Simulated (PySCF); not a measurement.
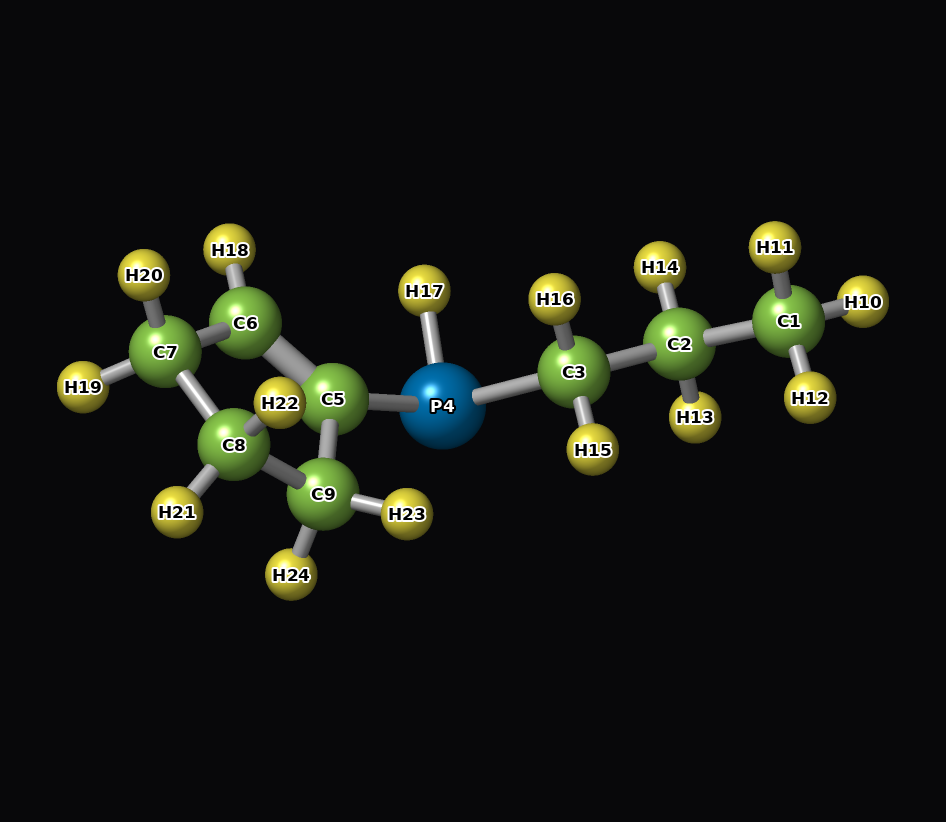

The thickness of each stick grows with its Mayer bond order. The geometry was computed by an optimisation with GFN2-xTB. No frequency run is at hand to confirm it as a minimum. Computed with PBE0/pcSseg-1 (PySCF 2.14.0).

List the Mayer bond orders of C1–C2, C2–C3, C3–P4, P4–C5, C5–C6, C5–C9, C6–C7, C7–C8, C8–C9 (bonds between heavy atoms, one of each equivalent set).

```tsv
bond	Mayer order	length (Å)
C1–C2	1.06	1.524
C2–C3	1.03	1.525
C3–P4	0.96	1.868
P4–C5	0.95	1.815
C5–C6	1.84	1.329
C5–C9	1.00	1.508
C6–C7	1.03	1.499
C7–C8	1.03	1.537
C8–C9	1.03	1.536
```

The geometry is semi-empirical. Around P such bond lengths and angles can be off by a tenth of an ångström or more and by several degrees, and values that hang on the shape move with them.

Time and hardware: the PBE0/pcSseg-1 NMR shielding run behind this (24 atoms in its input) took 51 s of wall time on one thread (processor not recorded).
